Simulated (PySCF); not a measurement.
Run report: C8H6O, NMR shielding calculation

C8H6O, computed with GIAO CAM-B3LYP/pcSseg-1 NMR shielding, non-relativistic, gas phase (PySCF 2.14.0).

The geometry comes from this level: GFN2-xTB. It belongs to a series of runs on one base structure; here: CAM-B3LYP/pcSseg-1; aux def2-qzvpp-jkfit. Figures and captions count atoms from 1; the log counts them from 0 in places.

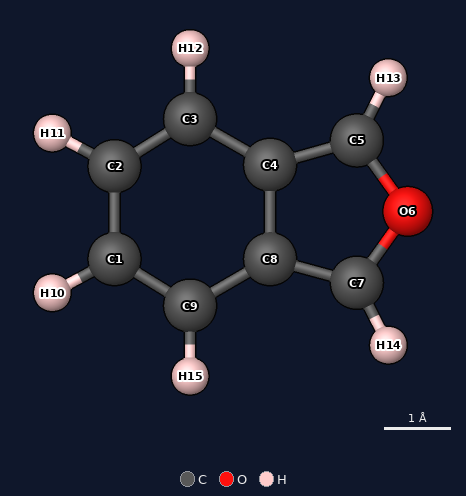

The structure (ball-and-stick view, seen on its broad side; atoms are numbered from 1 in the order of the input).

The input
```
{"job": {"kind": "nmr", "xc": "CAM-B3LYP", "basis": "pcSseg-1", "pop": true, "scf": {"aux": "def2-qzvpp-jkfit"}}, "charge": 0, "multiplicity": 1}
C     -1.913296    -0.517104    -0.075159
C     -1.772754     0.883058     0.108555
C     -0.550928     1.476142     0.190922
C      0.597635     0.659388     0.087481
C      1.956097     0.890707     0.123453
O      2.622971    -0.258985    -0.027508
C      1.741006    -1.255465    -0.163711
C      0.455059    -0.762732    -0.102348
C     -0.833289    -1.338238    -0.180501
H     -2.911241    -0.927730    -0.130211
H     -2.669619     1.481064     0.183604
H     -0.442911     2.540979     0.331925
H      2.529962     1.787090     0.246454
H      2.125991    -2.246699    -0.294975
H     -0.939097    -2.403486    -0.319892
```

The first line tells a small driver script what to run in PySCF; the rest is the geometry in Å.

Hardware: 1 CPU thread, shared host.

Run as:
```bash
OMP_NUM_THREADS=1 python <driver script> task.json out
```

What the program printed
```
final grid: 133104 points
cycle   1  E = -383.3626408424  dE =  2.301e+00  |g| = 4.415e-01  |ddm| = 4.105e+00
cycle   2  E = -383.3719292974  dE = -9.288e-03  |g| = 4.562e-01  |ddm| = 9.171e-01
cycle   3  E = -383.4086903247  dE = -3.676e-02  |g| = 6.669e-02  |ddm| = 3.084e-01
cycle   4  E = -383.4093216538  dE = -6.313e-04  |g| = 3.524e-02  |ddm| = 8.096e-02
cycle   5  E = -383.4095835754  dE = -2.619e-04  |g| = 1.034e-02  |ddm| = 4.233e-02
cycle   6  E = -383.4096087705  dE = -2.520e-05  |g| = 2.052e-03  |ddm| = 1.157e-02
cycle   7  E = -383.4096100015  dE = -1.231e-06  |g| = 6.284e-04  |ddm| = 2.242e-03
cycle   8  E = -383.4096101515  dE = -1.500e-07  |g| = 3.723e-04  |ddm| = 1.114e-03
cycle   9  E = -383.4096102027  dE = -5.123e-08  |g| = 5.959e-05  |ddm| = 4.451e-04
cycle  10  E = -383.4096102060  dE = -3.281e-09  |g| = 1.501e-05  |ddm| = 1.660e-04
cycle  11  E = -383.4096102063  dE = -2.440e-10  |g| = 4.930e-06  |ddm| = 4.269e-05
converged SCF energy = -383.4096102063

GIAO shielding tensors (ppm)
atom      isotropic    diamagn.    paramagn.     s11        s22        s33       span
  0 C       52.281     252.925    -200.644    -60.694     45.033    172.504    233.198
  1 C       52.309     252.924    -200.615    -60.633     45.044    172.516    233.149
  2 C       56.930     249.177    -192.247    -51.904     48.133    174.562    226.465
  3 C       50.751     257.423    -206.673    -31.058     16.962    166.348    197.405
  4 C       41.918     251.787    -209.870    -19.935     40.761    104.927    124.862
  5 O       12.988     398.164    -385.176   -136.654    -97.419    273.036    409.691
  6 C       41.927     251.783    -209.856    -19.877     40.736    104.922    124.798
  7 C       50.769     257.411    -206.643    -31.032     16.970    166.368    197.401
  8 C       56.917     249.181    -192.264    -51.923     48.111    174.562    226.485
  9 H       24.562      29.777      -5.215     20.966     25.077     27.643      6.677
 10 H       24.563      29.775      -5.212     20.965     25.081     27.642      6.677
 11 H       23.988      30.829      -6.842     19.831     24.594     27.538      7.707
 12 H       23.608      31.112      -7.503     19.282     25.208     26.336      7.054
 13 H       23.610      31.109      -7.499     19.281     25.211     26.337      7.056
 14 H       23.988      30.828      -6.841     19.831     24.593     27.538      7.706
```

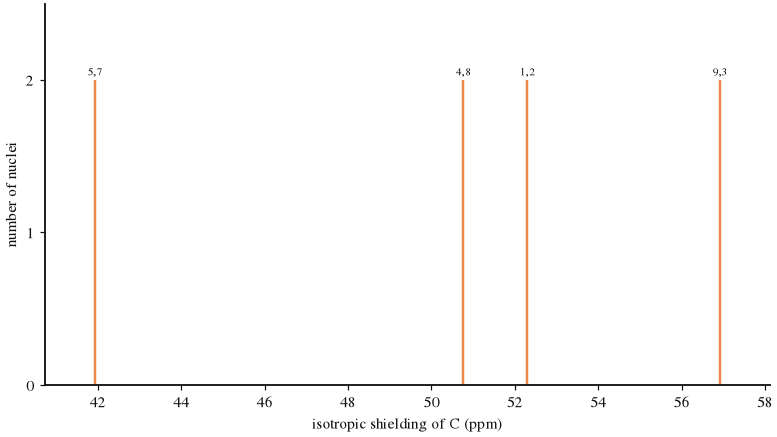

Isotropic shieldings of the carbon nuclei in this fixed geometry, labelled by atom number; shielding grows to the right, so chemical shift grows to the left. The least shielded is C5 (41.9 ppm), the most shielded C3 (56.9 ppm).

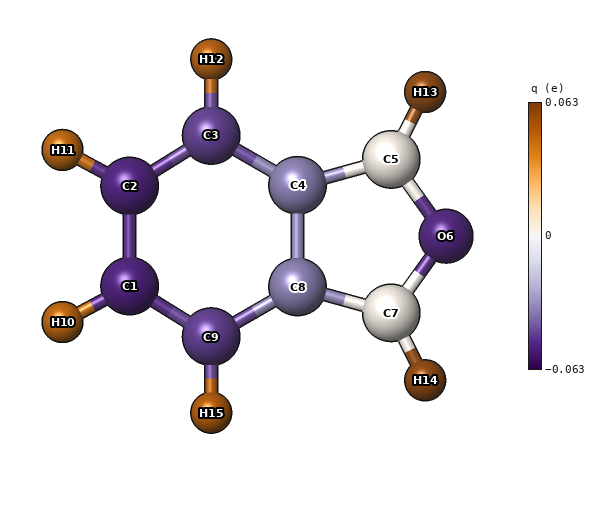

Hirshfeld charges, as the colour of each atom (ball-and-stick view, seen at a tilt; atoms are numbered from 1 in the order of the input). By element: C −0.05 to 0.00, O −0.05 and H +0.05 to +0.06 e.

Summary

| quantity | value |
| --- | --- |
| outcome | converged |
| total energy | −383.409610 hartree |
| HOMO | −6.89 eV |
| LUMO | −0.26 eV |
| dipole moment | 0.37 D |
| isotropic shielding, C | 41.9 to 56.9 ppm |
| isotropic shielding, O | 13.0 ppm |
| isotropic shielding, H | 23.6 to 24.6 ppm |
| wall time | 50 s |
| peak memory | 0.87 GiB |

Remarks

Settings chosen away from the usual ones: CAM-B3LYP/pcSseg-1; aux def2-qzvpp-jkfit.

Hardware: one thread of Arm Neoverse N1. The machine was shared with other jobs.
